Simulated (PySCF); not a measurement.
# Run report: RaCl, single-point calculation

- system: RaCl, multiplicity 2
- method: UHF/jorge-dzp-dkh, TDHF (PySCF 2.14.0)

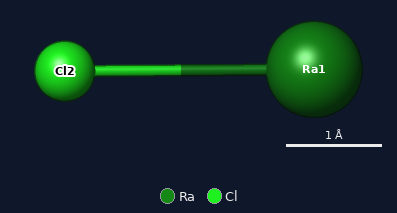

Fig. 1: The structure (ball-and-stick view, seen on its broad side; atoms are numbered from 1 in the order of the input). Sticks mark near contacts. Bond lengths as drawn: Cl–Ra 2.64 Å.

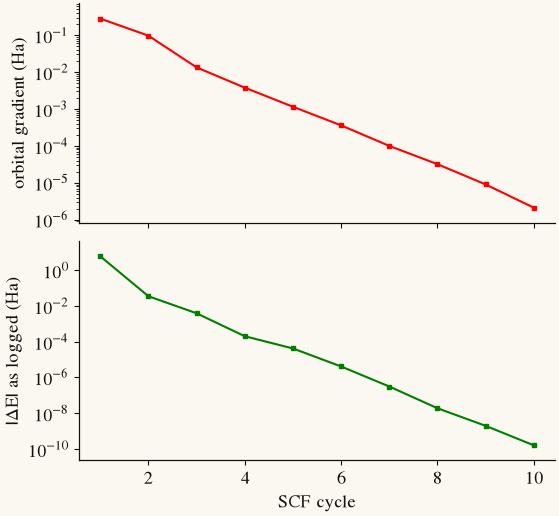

Fig. 2: Convergence of the self-consistent field: orbital gradient and size of the energy change against the SCF cycle. The residual falls at every step.

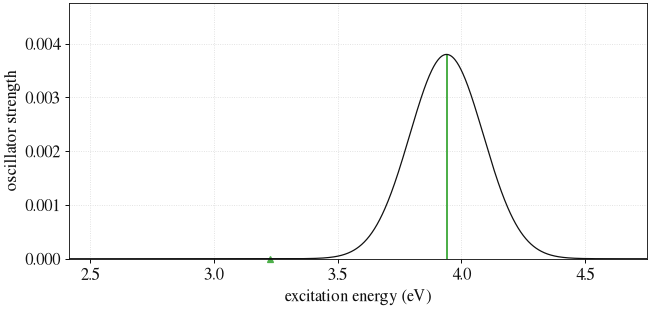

Fig. 3: Computed excitations as sticks (degenerate states added up, dark ones marked on the axis), with a Gaussian envelope of 0.35 eV full width at half maximum, scaled to the tallest. Of the 3 states the lowest lies at 3.23 eV (f = 0.000); the strongest line is at 3.94 eV, or 315 nm (f = 0.004).

The input and output of the run follow.

**Input file**
```python
from pyscf import gto, scf, tdscf

mol = gto.M(
    atom='Ra 0 0 0; Cl 0 0 2.641',
    basis='jorge-dzp-dkh',
    charge=0,
    spin=1,
    verbose=4,
)
mf = scf.UHF(mol)
mf = mf.sfx2c1e()
mf.kernel()
td = tdscf.TDHF(mf)
td.nstates = 3
td.kernel()
td.analyze()
mf.dip_moment()
print('orbital energies (hartree):', [e[max(0, n-3):n+3].round(4) for e, n in zip(mf.mo_energy, mol.nelec)])
```

Run as:
```bash
OMP_NUM_THREADS=1 python input.py
```

**The program's output**
```
PySCF version 2.14.0

[INPUT] verbose = 4
[INPUT] num. atoms = 2
[INPUT] num. electrons = 105
[INPUT] charge = 0
[INPUT] spin (= nelec alpha-beta = 2S) = 1
[INPUT] symmetry False subgroup None
[INPUT] Mole.unit = angstrom
[INPUT] Symbol           X                Y                Z      unit          X                Y                Z       unit  Magmom
[INPUT]  1 Ra     0.000000000000   0.000000000000   0.000000000000 AA    0.000000000000   0.000000000000   0.000000000000 Bohr   0.0
[INPUT]  2 Cl     0.000000000000   0.000000000000   2.641000000000 AA    0.000000000000   0.000000000000   4.990766694976 Bohr   0.0

nuclear repulsion = 299.75354317922
number of shells = 32
number of NR pGTOs = 187
number of NR cGTOs = 78
basis = jorge-dzp-dkh
ecp = {}

******** <class 'pyscf.x2c.sfx2c1e.sfX2C1eUHF'> ********
method = sfX2C1eUHF
initial guess = minao
damping factor = 0
level_shift factor = 0
DIIS = <class 'pyscf.scf.diis.CDIIS'>
diis_start_cycle = 1
diis_space = 8
diis_damp = 0
SCF conv_tol = 1e-09
SCF conv_tol_grad = None
SCF max_cycles = 50
direct_scf = True
direct_scf_tol = 1e-13
number electrons alpha = 53  beta = 52

******** <class 'pyscf.x2c.sfx2c1e.SpinFreeX2CHelper'> ********
approx = 1e
xuncontract = 1
Set gradient conv threshold to 3.16228e-05
init E= -25416.7315480906
  alpha nocc = 53  HOMO = -0.171824252678432  LUMO = 0.101634920159923
  beta  nocc = 52  HOMO = -0.500445086232857  LUMO = -0.171824252678432

WARN: HOMO -0.171824252678432 >= LUMO -0.171824252678432

cycle= 1 E= -25422.7911038215  delta_E= -6.06  |g|= 0.281  |ddm|= 2.62
  alpha nocc = 53  HOMO = -0.157748566924381  LUMO = 0.172568182299478
  beta  nocc = 52  HOMO = -0.306886221334667  LUMO = 0.0115035015490137
  HOMO = -0.157748566924  LUMO = 0.011503501549  gap/eV = 4.60558
cycle= 2 E= -25422.826251987  delta_E= -0.0351  |g|= 0.0968  |ddm|= 0.976
  alpha nocc = 53  HOMO = -0.157247265910838  LUMO = 0.17036744982746
  beta  nocc = 52  HOMO = -0.382203678443426  LUMO = 0.0124413668167551
  HOMO = -0.157247265911  LUMO = 0.0124413668168  gap/eV = 4.61746
cycle= 3 E= -25422.8301521283  delta_E= -0.0039  |g|= 0.0134  |ddm|= 0.175
  alpha nocc = 53  HOMO = -0.157085559621542  LUMO = 0.169759401780394
  beta  nocc = 52  HOMO = -0.382807003165549  LUMO = 0.0130349260399862
  HOMO = -0.157085559622  LUMO = 0.01303492604  gap/eV = 4.62921
cycle= 4 E= -25422.8303549606  delta_E= -0.000203  |g|= 0.00378  |ddm|= 0.0631
  alpha nocc = 53  HOMO = -0.156790938563491  LUMO = 0.170753442648119
  beta  nocc = 52  HOMO = -0.383377536926198  LUMO = 0.0135338116002521
  HOMO = -0.156790938563  LUMO = 0.0135338116003  gap/eV = 4.63477
cycle= 5 E= -25422.830396813  delta_E= -4.19e-05  |g|= 0.00115  |ddm|= 0.038
  alpha nocc = 53  HOMO = -0.156822279289098  LUMO = 0.170878317423425
  beta  nocc = 52  HOMO = -0.383391473449457  LUMO = 0.013567875174048
  HOMO = -0.156822279289  LUMO = 0.013567875174  gap/eV = 4.63655
cycle= 6 E= -25422.8304009416  delta_E= -4.13e-06  |g|= 0.00036  |ddm|= 0.00998
  alpha nocc = 53  HOMO = -0.156826656585193  LUMO = 0.171016870122895
  beta  nocc = 52  HOMO = -0.38339086061111  LUMO = 0.0136094438405827
  HOMO = -0.156826656585  LUMO = 0.0136094438406  gap/eV = 4.63780
cycle= 7 E= -25422.8304012537  delta_E= -3.12e-07  |g|= 0.0001  |ddm|= 0.00308
  alpha nocc = 53  HOMO = -0.156839018785762  LUMO = 0.171024308566126
  beta  nocc = 52  HOMO = -0.383403526273457  LUMO = 0.0136112814769249
  HOMO = -0.156839018786  LUMO = 0.0136112814769  gap/eV = 4.63819
cycle= 8 E= -25422.8304012727  delta_E= -1.9e-08  |g|= 3.2e-05  |ddm|= 0.000791
  alpha nocc = 53  HOMO = -0.15683865318459  LUMO = 0.171028827890908
  beta  nocc = 52  HOMO = -0.383415017445704  LUMO = 0.0136138651551638
  HOMO = -0.156838653185  LUMO = 0.0136138651552  gap/eV = 4.63825
cycle= 9 E= -25422.8304012747  delta_E= -1.97e-09  |g|= 9.04e-06  |ddm|= 0.000147
  alpha nocc = 53  HOMO = -0.156838401919043  LUMO = 0.171028449818966
  beta  nocc = 52  HOMO = -0.383418988746613  LUMO = 0.0136136596574308
  HOMO = -0.156838401919  LUMO = 0.0136136596574  gap/eV = 4.63824
cycle= 10 E= -25422.8304012748  delta_E= -1.6e-10  |g|= 2.12e-06  |ddm|= 5.14e-05
  alpha nocc = 53  HOMO = -0.156838425996066  LUMO = 0.171028044564296
  beta  nocc = 52  HOMO = -0.383419008825874  LUMO = 0.0136135637668007
  HOMO = -0.156838425996  LUMO = 0.0136135637668  gap/eV = 4.63823
Extra cycle  E= -25422.8304012748  delta_E= 7.28e-12  |g|= 1.08e-06  |ddm|= 9.19e-06
converged SCF energy = -25422.8304012748  <S^2> = 0.75034822  2S+1 = 2.0003482

******** <class 'pyscf.tdscf.uhf.TDHF'> for <class 'pyscf.x2c.sfx2c1e.sfX2C1eUHF'> ********
nstates = 3
deg_eia_thresh = 1.000e-03
wfnsym = None
conv_tol = 1e-05
eigh lindep = 1e-12
eigh level_shift = 0
eigh max_cycle = 100

Excitation energies (eV)
[3.2250364  3.2250364  3.93988863]

** Excitation energies and oscillator strengths **
Excited State   1:      3.22504 eV    384.44 nm  f=0.0000
      53a ->   54a     -1.00007
Excited State   2:      3.22504 eV    384.44 nm  f=0.0000
      53a ->   55a      1.00007
Excited State   3:      3.93989 eV    314.69 nm  f=0.0038
      53a ->   56a     -0.95985
      53a ->   57a      0.27925

** Transition electric dipole moments (AU) **
state          X           Y           Z        Dip. S.      Osc.
  1        -0.0000      0.0000     -0.0000      0.0000      0.0000
  2         0.0000      0.0000      0.0000      0.0000      0.0000
  3         0.1958      0.0274     -0.0000      0.0391      0.0038

** Transition velocity dipole moments (imaginary part, AU) **
state          X           Y           Z        Dip. S.      Osc.
  1        -0.0000      0.0000     -0.0000      0.0000      0.0000
  2        -0.0000      0.0000      0.0000      0.0000      0.0000
  3        -0.0218     -0.0031     -0.0000      0.0005      0.0022

** Transition magnetic dipole moments (imaginary part, AU) **
state          X           Y           Z
  1         0.0000      0.0000      0.0000
  2        -0.0000     -0.0000     -0.0000
  3         0.0506     -0.3608     -0.0000
Dipole moment(X, Y, Z, Debye): -0.00000, -0.00000, -7.98572
orbital energies (hartree): [array([-0.3831, -0.3831, -0.1568,  0.1545,  0.1545,  0.18  ]), array([-0.3842, -0.3834, -0.3834,  0.0136,  0.171 ,  0.171 ])]
```

**Results in brief**

| quantity | value |
| --- | --- |
| outcome | converged |
| SCF energy | −25422.830401 hartree |
| ⟨S²⟩ | 0.750 |
| dipole moment | 7.99 D |
| hardware | 1 CPU thread, shared host |
| wall time | 19 s |

Hardware used: one thread of Intel Xeon 6975P-C. The machine was shared with other jobs.
